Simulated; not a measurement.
## Electronic structure of CH₅InO₃ (SMILES C[O][In]([OH])[OH]) in real space

```xyz
10

C     0.5529   -1.7206   -0.4928
O     0.5595   -0.9190    0.6609
In   -0.1846    0.9072    0.6408
O    -0.1698    1.9995    2.2728
O    -0.9579    1.6841   -1.0124
H     1.0328   -2.6734   -0.2474
H     1.1137   -1.2767   -1.3271
H    -0.4612   -1.9465   -0.8506
H    -0.5611    2.8632    2.1157
H    -0.9242    1.0821   -1.7600
```

Geometry: PBE0-D4/def2-TZVP; core potentials replace the inner electrons of In.

Method: RKS PBE0-D4/def2-TZVPP.

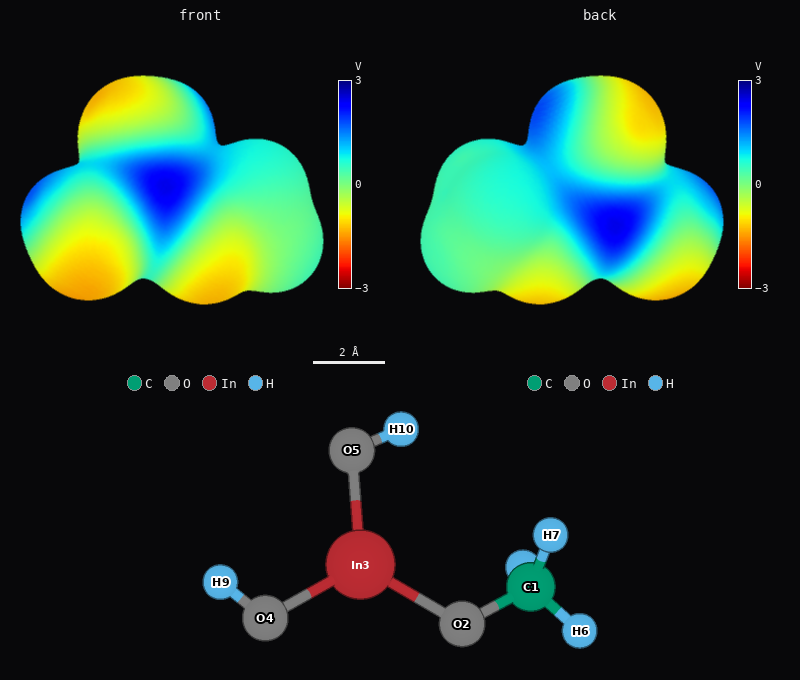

Figure 1. The electrostatic potential painted on the density surface at 0.001 e/bohr³, seen from the front and from behind; red is negative and blue positive. The bare structure is drawn below in the same view.

Q: Describe the electrostatic potential map.

A: The most negative region (about −1.4 V) lies over O4, the most positive (about +2.4 V) over In3. O4 is a likely acceptor of a hydrogen bond.

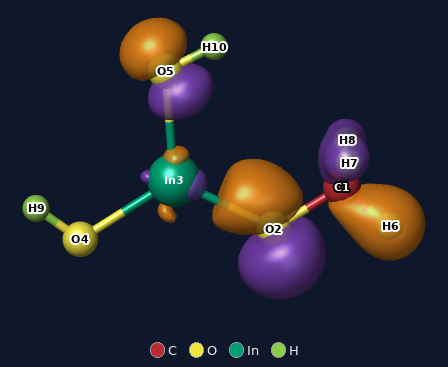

Figure 2. The HOMO−1 at ±0.15 Å⁻³ᐟ² (orange and purple are the two phases), seen at a tilt.

Q: What is the character of this orbital?

A: By Hirshfeld shares it lies mainly on O2 (about 50 %), O5 (about 15 %), C1 (about 10 %), In3 (about 10 %) and H6 (about 10 %). Its energy is −8.10 eV.

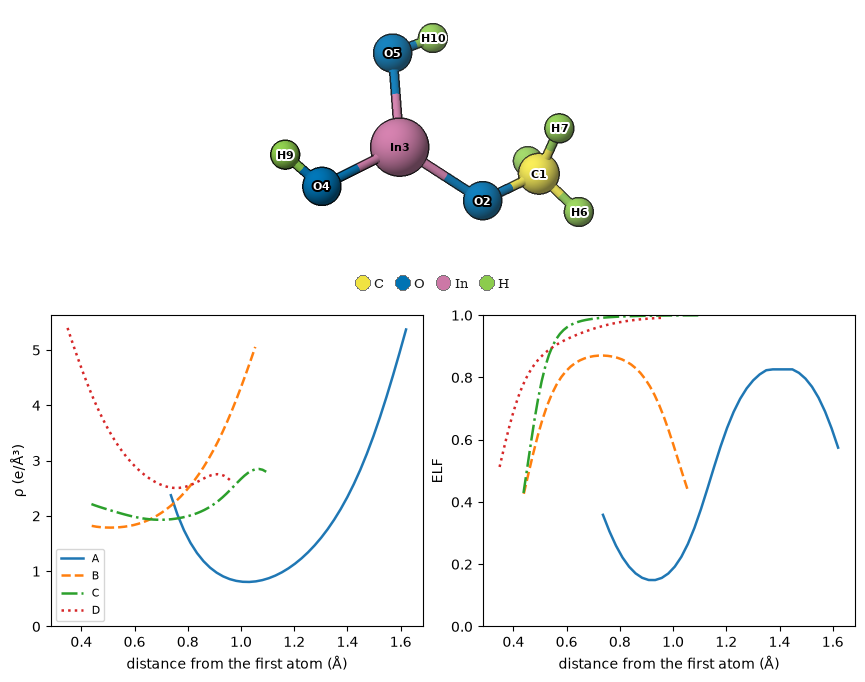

Figure 3. Electron density and ELF along straight lines between neighbouring atoms. The curves leave out the atomic cores. The structure is drawn too.

Q: Which curve belongs to which contact (C–H, C–O, In–O and O–H)? The first atom named is at distance zero.

A: Curve A: In–O (1.96 Å): ρ is about 0.83 e/Å³ halfway; the ELF peaks at about 0.85 in the valence shell of O, 0.6 Å from its nucleus, and drops to about 0.15 between the two atoms. Curve B: C–O (1.40 Å): ρ is about 2.1 e/Å³ halfway, with its minimum of 1.8 e/Å³ about 0.5 Å from C; the ELF peaks at about 0.85 between the atoms, as expected for a polar covalent bond. Curve C: C–H (1.09 Å): the density is about 2 e/Å³ at the midpoint; the ELF climbs to about 1 towards the hydrogen, as it does in any bond to H (a covalent bond by its length). Curve D: O–H (0.96 Å): ρ at the midpoint is about 3.8 e/Å³; the ELF climbs to about 1 towards the hydrogen (a covalent bond by its length).

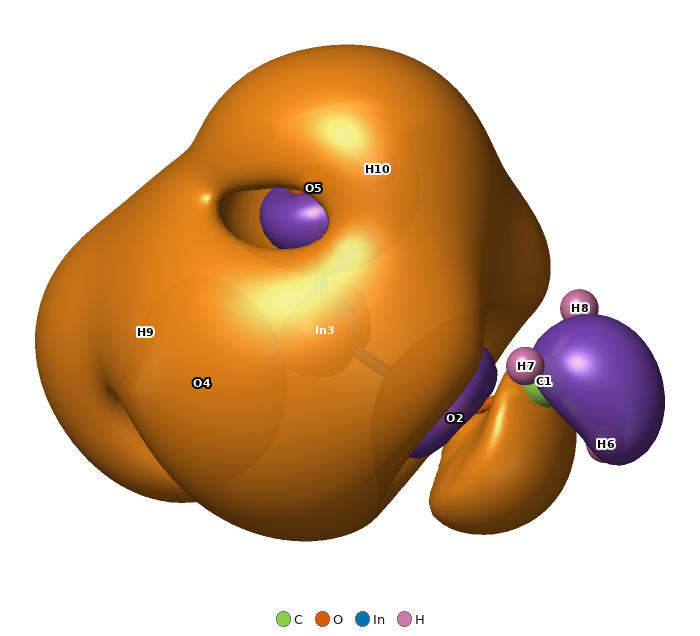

Figure 4. The LUMO at ±0.04 Å⁻³ᐟ² (orange and purple are the two phases), seen at a tilt.

Q: What is the character of this orbital?

A: It lies mainly on In3 (about 55 %), O4 (about 10 %), O5 (about 10 %) and O2 (about 10 %). Its energy is −1.89 eV.

The PBE0-D4/def2-TZVPP single point behind this (10 atoms in its input) took 1.6 s (wall time) on 4 threads of Intel Xeon 6975P-C. Command: `dft run in.yaml --threads 4 --pin off --events-out ev --progress --plain --max-ram 10444MiB`. The host was shared, and the program was a development build.
